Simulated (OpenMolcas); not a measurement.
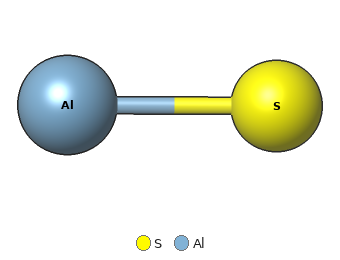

The molecule at the reference distance of 2.221 Å.

# Relativistic diatomic calculation for SAl⁺ (part 1 of 2)

SAl⁺. Computed at this level: SA-CASSCF(6,7)/XMS-CASPT2 + RASSI spin-orbit (X2C scalar, AMFI), ANO-RCC-VTZP (OpenMolcas).

### The input
```
&GATEWAY
Coord
2
angstrom
S 0.0 0.0 0.0
Al 0.0 0.0 2.2210
Basis=ANO-RCC-VTZP
Group=XY
RX2C
AMFI
ANGMom
0.0 0.0 0.0
RICD
&SEWARD
&GUESSORB
&RASSCF
FileOrb=$CurrDir/o32.orb
Symmetry=2
Spin=3
nActEl=6 0 0
Inactive=7 4
RAS2=3 4
CIRoot=4 4 1
Linear
Iterations=120 100
OrbListing=Nothing
PRWF=0.15
>>COPY $Project.RasOrb $CurrDir/o32.orb
>>COPY $Project.rasscf.h5 $CurrDir/r32.h5
&CASPT2
XMultistate=all
Imaginary=0.2
IPEA=0.25
MaxIter=40
>>COPY $Project.JobMix JOB001
&RASSCF
CIOnly
FileOrb=$CurrDir/ref.orb
Symmetry=2
Spin=1
nActEl=6 0 0
Inactive=7 4
RAS2=3 4
CIRoot=2 2 1
Linear
Iterations=120 100
OrbListing=Nothing
PRWF=0.15
>>COPY $Project.RasOrb $CurrDir/o12.orb
>>COPY $Project.rasscf.h5 $CurrDir/r12.h5
&CASPT2
XMultistate=all
Imaginary=0.2
IPEA=0.25
MaxIter=40
>>COPY $Project.JobMix JOB002
&RASSCF
FileOrb=$CurrDir/o31.orb
Symmetry=1
Spin=3
nActEl=6 0 0
Inactive=7 4
RAS2=3 4
CIRoot=2 2 1
Linear
Iterations=120 100
OrbListing=Nothing
PRWF=0.15
>>COPY $Project.RasOrb $CurrDir/o31.orb
>>COPY $Project.rasscf.h5 $CurrDir/r31.h5
&CASPT2
XMultistate=all
Imaginary=0.2
IPEA=0.25
MaxIter=40
>>COPY $Project.JobMix JOB003
&RASSCF
CIOnly
FileOrb=$CurrDir/ref.orb
Symmetry=1
Spin=1
nActEl=6 0 0
Inactive=7 4
RAS2=3 4
CIRoot=4 4 1
Linear
Iterations=120 100
OrbListing=Nothing
PRWF=0.15
>>COPY $Project.RasOrb $CurrDir/o11.orb
>>COPY $Project.rasscf.h5 $CurrDir/r11.h5
&CASPT2
XMultistate=all
Imaginary=0.2
IPEA=0.25
MaxIter=40
>>COPY $Project.JobMix JOB004
&RASSCF
FileOrb=$CurrDir/o52.orb
Symmetry=2
Spin=5
nActEl=6 0 0
Inactive=7 4
RAS2=3 4
CIRoot=2 2 1
Linear
Iterations=120 100
OrbListing=Nothing
PRWF=0.15
>>COPY $Project.RasOrb $CurrDir/o52.orb
>>COPY $Project.rasscf.h5 $CurrDir/r52.h5
&CASPT2
XMultistate=all
Imaginary=0.2
IPEA=0.25
MaxIter=40
>>COPY $Project.JobMix JOB005
&RASSI
Nr of JobIphs=5 4 2 2 4 2
1 2 3 4
1 2
1 2
1 2 3 4
1 2
SpinOrbit
EJob
Omega
MEES
MESO
Properties=4
'AngMom' 3 'Mltpl  1' 1 'Mltpl  1' 2 'Mltpl  1' 3
Thrs=1.0d-4
>>COPY $Project.rassi.h5 $CurrDir/so.h5
```

The first orbital files come from an earlier step.

Run as:
```bash
pymolcas m.inp (one call a module block, same work directory)
```

### Log (extracts)
```
++    Wave function specifications:
      Number of closed shell electrons          22
      Number of electrons in active shells       6
      Number of inactive orbitals               11
      Number of active orbitals                  7
      Number of secondary orbitals              50
      Spin quantum number                      1.0
      State symmetry                             2
++    Orbital specifications:
      Symmetry species                           1   2
                                                 a   b
      Frozen orbitals                            0   0
      Inactive orbitals                          7   4
      Active orbitals                            3   4
      RAS2 orbitals                              3   4
      Secondary orbitals                        26  24
      Number of basis functions                 36  32
      printout of CI-coefficients larger than  0.15 for root  1
      energy=    -640.741894
      conf/sym  111 2222     Coeff  Weight
           100  02u u200  -0.94828 0.89924
      printout of CI-coefficients larger than  0.15 for root  2
      energy=    -640.741894
      conf/sym  111 2222     Coeff  Weight
            25  02u 2u00   0.94828 0.89924
      printout of CI-coefficients larger than  0.15 for root  3
      energy=    -640.612469
      conf/sym  111 2222     Coeff  Weight
            16  u20 2u00   0.15944 0.02542
            34  0u2 2u00   0.78125 0.61035
            50  02u du0u  -0.40265 0.16213
           106  02u uu0d   0.24478 0.05991
      printout of CI-coefficients larger than  0.15 for root  4
      energy=    -640.612469
      conf/sym  111 2222     Coeff  Weight
            49  02u duu0  -0.31742 0.10076
            73  u20 u200   0.15944 0.02542
           101  02u udu0   0.28167 0.07934
           102  02u uud0   0.24478 0.05991
           127  0u2 u200   0.78125 0.61035
      Natural orbitals and occupation numbers for root  1
      sym 1:   0.031310   1.931661   1.003205
      sym 2:   0.994494   1.969142   0.043617   0.026570
      Natural orbitals and occupation numbers for root  2
      sym 1:   0.031310   1.931661   1.003205
      sym 2:   1.969142   0.994494   0.026570   0.043617
      Natural orbitals and occupation numbers for root  3
      sym 1:   0.047600   1.271947   1.620935
      sym 2:   1.709153   0.987204   0.045926   0.317236
      Natural orbitals and occupation numbers for root  4
      sym 1:   0.047600   1.271947   1.620935
      sym 2:   0.987204   1.709153   0.317235   0.045926
      RASSCF energy for state  4                   -640.61246852
::    RASSCF root number  1 Total energy:   -640.74189354
::    RASSCF root number  2 Total energy:   -640.74189354
::    RASSCF root number  3 Total energy:   -640.61246853
::    RASSCF root number  4 Total energy:   -640.61246852
      Von Neumann Entropy (Root   1) =  1.36809
++    Wave function specifications:
      Number of closed shell electrons           8
      Number of electrons in active shells       6
      Number of inactive orbitals                4
      Number of active orbitals                  7
      Number of secondary orbitals              50
      Spin quantum number                      1.0
      State symmetry                             2
      Number of CSFs                           300
      Number of CASSCF root(s) available         4
      CASPT2 state passed to geometry opt.       4
      A file JOBMIX will be created
      This is a MULTI-STATE CASSCF reference
      Number of CI roots used                    4
      These are:                                 1   2   3   4
      Off-diagonal elements of Heff are computed
  FINAL CASPT2 RESULT:
      Reference energy:        -640.7418935390
      E2 (Non-variational):      -0.3230041531
      Shift correction:          -0.0018193567
      E2 (Variational):          -0.3248235099
      Total energy:            -641.0667170489
      Reference weight:           0.92170
  FINAL CASPT2 RESULT:
      Reference energy:        -640.7418935350
      E2 (Non-variational):      -0.3230041537
      Shift correction:          -0.0018193568
      E2 (Variational):          -0.3248235104
      Total energy:            -641.0667170455
      Reference weight:           0.92170
  FINAL CASPT2 RESULT:
      Reference energy:        -640.6124685313
      E2 (Non-variational):      -0.3193399514
      Shift correction:          -0.0022685467
      E2 (Variational):          -0.3216084981
      Total energy:            -640.9340770294
      Reference weight:           0.91988
  FINAL CASPT2 RESULT:
      Reference energy:        -640.6124685221
      E2 (Non-variational):      -0.3193399693
      Shift correction:          -0.0022685477
      E2 (Variational):          -0.3216085170
      Total energy:            -640.9340770390
      Reference weight:           0.91988
       Total XMS-CASPT2 energies:
::    XMS-CASPT2 Root  1     Total energy:   -641.06678274
::    XMS-CASPT2 Root  2     Total energy:   -641.06678273
::    XMS-CASPT2 Root  3     Total energy:   -640.93401136
::    XMS-CASPT2 Root  4     Total energy:   -640.93401134
++    Wave function specifications:
      Number of closed shell electrons          22
      Number of electrons in active shells       6
      Number of inactive orbitals               11
      Number of active orbitals                  7
      Number of secondary orbitals              50
      Spin quantum number                      0.0
      State symmetry                             2
      printout of CI-coefficients larger than  0.15 for root  1
      energy=    -640.726568
      conf/sym  111 2222     Coeff  Weight
            34  u20 d200   0.15367 0.02362
            94  02u d200  -0.94079 0.88508
      printout of CI-coefficients larger than  0.15 for root  2
      energy=    -640.726568
      conf/sym  111 2222     Coeff  Weight
            33  u20 2d00   0.15367 0.02362
            93  02u 2d00  -0.94079 0.88508
      Natural orbitals and occupation numbers for root  1
      sym 1:   0.029238   1.950082   1.003346
      sym 2:   0.996511   1.956914   0.050514   0.013395
      Natural orbitals and occupation numbers for root  2
      sym 1:   0.029238   1.950082   1.003346
      sym 2:   1.956914   0.996511   0.013395   0.050514
      RASSCF energy for state  2                   -640.72656787
::    RASSCF root number  1 Total energy:   -640.72656788
::    RASSCF root number  2 Total energy:   -640.72656787
      Von Neumann Entropy (Root   1) =  1.33785
++    Wave function specifications:
      Number of closed shell electrons           8
      Number of electrons in active shells       6
      Number of inactive orbitals                4
      Number of active orbitals                  7
      Number of secondary orbitals              50
      Spin quantum number                      0.0
      State symmetry                             2
      Number of CSFs                           236
      Number of CASSCF root(s) available         2
      CASPT2 state passed to geometry opt.       2
      A file JOBMIX will be created
      This is a MULTI-STATE CASSCF reference
      Number of CI roots used                    2
      These are:                                 1   2
      Off-diagonal elements of Heff are computed
  FINAL CASPT2 RESULT:
      Reference energy:        -640.7265676296
      E2 (Non-variational):      -0.3228481790
      Shift correction:          -0.0018059561
      E2 (Variational):          -0.3246541351
      Total energy:            -641.0512217647
      Reference weight:           0.92231
  FINAL CASPT2 RESULT:
      Reference energy:        -640.7265676242
      E2 (Non-variational):      -0.3228481822
      Shift correction:          -0.0018059562
      E2 (Variational):          -0.3246541383
      Total energy:            -641.0512217626
      Reference weight:           0.92231
       Total XMS-CASPT2 energies:
::    XMS-CASPT2 Root  1     Total energy:   -641.05122176
::    XMS-CASPT2 Root  2     Total energy:   -641.05122176
++    Wave function specifications:
      Number of closed shell electrons          22
      Number of electrons in active shells       6
      Number of inactive orbitals               11
      Number of active orbitals                  7
      Number of secondary orbitals              50
      Spin quantum number                      1.0
      State symmetry                             1
      printout of CI-coefficients larger than  0.15 for root  1
      energy=    -640.705487
      conf/sym  111 2222     Coeff  Weight
            19  022 uu00   0.93911 0.88192
            21  022 u00u   0.15044 0.02263
            46  022 0uu0   0.15044 0.02263
      printout of CI-coefficients larger than  0.15 for root  2
      energy=    -640.637464
      conf/sym  111 2222     Coeff  Weight
            56  020 2u0u   0.28439 0.08088
           121  0uu 2200  -0.84303 0.71070
           148  020 u2u0   0.28439 0.08088
      Natural orbitals and occupation numbers for root  1
      sym 1:   0.018274   1.993971   1.871786
      sym 2:   1.001770   1.001770   0.056214   0.056215
      Natural orbitals and occupation numbers for root  2
      sym 1:   0.014396   1.153808   0.833221
      sym 2:   1.858204   1.858203   0.141083   0.141084
      RASSCF energy for state  2                   -640.63746399
::    RASSCF root number  1 Total energy:   -640.70548661
::    RASSCF root number  2 Total energy:   -640.63746399
      Von Neumann Entropy (Root   1) =  1.44458
++    Wave function specifications:
      Number of closed shell electrons           8
      Number of electrons in active shells       6
      Number of inactive orbitals                4
      Number of active orbitals                  7
      Number of secondary orbitals              50
      Spin quantum number                      1.0
      State symmetry                             1
      Number of CSFs                           288
      Number of CASSCF root(s) available         2
      CASPT2 state passed to geometry opt.       2
      A file JOBMIX will be created
      This is a MULTI-STATE CASSCF reference
      Number of CI roots used                    2
      These are:                                 1   2
      Off-diagonal elements of Heff are computed
  FINAL CASPT2 RESULT:
      Reference energy:        -640.7054866059
      E2 (Non-variational):      -0.3182063419
      Shift correction:          -0.0018153917
      E2 (Variational):          -0.3200217337
      Total energy:            -641.0255083395
      Reference weight:           0.92352
  FINAL CASPT2 RESULT:
      Reference energy:        -640.6374639940
      E2 (Non-variational):      -0.3269426295
      Shift correction:          -0.0024661892
      E2 (Variational):          -0.3294088187
      Total energy:            -640.9668728127
      Reference weight:           0.91393
       Total XMS-CASPT2 energies:
::    XMS-CASPT2 Root  1     Total energy:   -641.02550834
::    XMS-CASPT2 Root  2     Total energy:   -640.96687281
++    Wave function specifications:
      Number of closed shell electrons          22
      Number of electrons in active shells       6
      Number of inactive orbitals               11
      Number of active orbitals                  7
      Number of secondary orbitals              50
      Spin quantum number                      0.0
      State symmetry                             1
      printout of CI-coefficients larger than  0.15 for root  1
      energy=    -640.712385
      conf/sym  111 2222     Coeff  Weight
           120  020 2200  -0.78391 0.61451
           121  020 2ud0   0.22705 0.05155
           127  020 u20d  -0.22705 0.05155
           160  0ud 2200  -0.43993 0.19354
      printout of CI-coefficients larger than  0.15 for root  2
      energy=    -640.650605
      conf/sym  111 2222     Coeff  Weight
            52  022 2000  -0.65367 0.42728
            53  022 ud00  -0.20915 0.04374
            54  022 0200   0.65367 0.42728
      printout of CI-coefficients larger than  0.15 for root  3
      energy=    -640.650605
      conf/sym  111 2222     Coeff  Weight
            53  022 ud00  -0.92443 0.85457
      printout of CI-coefficients larger than  0.15 for root  4
      energy=    -640.607797
      conf/sym  111 2222     Coeff  Weight
            52  022 2000  -0.62130 0.38602
            54  022 0200  -0.62130 0.38602
           180  002 2200   0.22241 0.04946
      Natural orbitals and occupation numbers for root  1
      sym 1:   0.009397   1.828609   0.187290
      sym 2:   1.919312   1.919312   0.068040   0.068040
      Natural orbitals and occupation numbers for root  2
      sym 1:   0.017857   1.993396   1.869573
      sym 2:   1.002812   1.002812   0.056775   0.056775
      Natural orbitals and occupation numbers for root  3
      sym 1:   0.017857   1.993396   1.869574
      sym 2:   1.002812   1.002812   0.056775   0.056775
      Natural orbitals and occupation numbers for root  4
      sym 1:   0.018076   1.834434   1.748437
      sym 2:   1.113423   1.113423   0.086104   0.086104
      RASSCF energy for state  4                   -640.60779728
::    RASSCF root number  1 Total energy:   -640.71238540
::    RASSCF root number  2 Total energy:   -640.65060454
::    RASSCF root number  3 Total energy:   -640.65060454
::    RASSCF root number  4 Total energy:   -640.60779728
      Von Neumann Entropy (Root   1) =  0.92036
++    Wave function specifications:
      Number of closed shell electrons           8
      Number of electrons in active shells       6
      Number of inactive orbitals                4
      Number of active orbitals                  7
      Number of secondary orbitals              50
      Spin quantum number                      0.0
      State symmetry                             1
      Number of CSFs                           254
      Number of CASSCF root(s) available         4
      CASPT2 state passed to geometry opt.       4
      A file JOBMIX will be created
      This is a MULTI-STATE CASSCF reference
      Number of CI roots used                    4
      These are:                                 1   2   3   4
      Off-diagonal elements of Heff are computed
  FINAL CASPT2 RESULT:
      Reference energy:        -640.7123851493
      E2 (Non-variational):      -0.3343091702
      Shift correction:          -0.0023064377
      E2 (Variational):          -0.3366156079
      Total energy:            -641.0490007572
      Reference weight:           0.91235
  FINAL CASPT2 RESULT:
      Reference energy:        -640.6506042892
      E2 (Non-variational):      -0.3271452459
      Shift correction:          -0.0019528597
      E2 (Variational):          -0.3290981056
      Total energy:            -640.9797023948
      Reference weight:           0.91942
  FINAL CASPT2 RESULT:
      Reference energy:        -640.6506042892
      E2 (Non-variational):      -0.3268892223
      Shift correction:          -0.0019478826
      E2 (Variational):          -0.3288371049
      Total energy:            -640.9794413941
      Reference weight:           0.91960
  FINAL CASPT2 RESULT:
      Reference energy:        -640.6077970354
      E2 (Non-variational):      -0.3302902503
      Shift correction:          -0.0020691376
      E2 (Variational):          -0.3323593879
      Total energy:            -640.9401564234
      Reference weight:           0.91718
       Total XMS-CASPT2 energies:
::    XMS-CASPT2 Root  1     Total energy:   -641.04989492
::    XMS-CASPT2 Root  2     Total energy:   -640.97970241
::    XMS-CASPT2 Root  3     Total energy:   -640.97944138
::    XMS-CASPT2 Root  4     Total energy:   -640.93926226
++    Wave function specifications:
      Number of closed shell electrons          22
      Number of electrons in active shells       6
      Number of inactive orbitals               11
      Number of active orbitals                  7
      Number of secondary orbitals        SPIN-FREE ENERGIES:
  (Shifted by EMIN (a.u.) =       -641.0667827368)
 SF State       Relative EMIN(au)   Rel lowest level(eV)    D:o, cm**(-1)      Abs_M
     1             0.0000000000        0.0000000000              0.0000         1.0
     2             0.0000000086        0.0000002350              0.0019         1.0
     5             0.0155609726        0.4234356357           3415.2387         1.0
     6             0.0155609738        0.4234356692           3415.2390         1.0
     9             0.0168878138        0.4595408253           3706.4467         0.0
     7             0.0412743967        1.1231335499           9058.6830         0.0
    10             0.0870803309        2.3695765184          19111.9235         2.0
    11             0.0873413539        2.3766793167          19169.2115         2.0
     8             0.0999099248        2.7186875537          21927.6939         0.0
    12             0.1275204792        3.4700090150          27987.5102         0.0
     3             0.1327713818        3.6128933515          29139.9501         1.0
     4             0.1327713942        3.6128936909          29139.9528         1.0
    13             0.1452200773        3.9516396129          31872.1229         1.0
    14             0.1452200798        3.9516396822          31872.1235         1.0
```

(Continued in part 2.) Outcome of the run: converged; components of a degenerate state are split by 57 cm⁻¹.

Run time: the OpenMolcas run behind this (2 atoms in its input) took 27 s (wall time) on one thread of Arm Neoverse V1. The host was shared, so the time is rough.
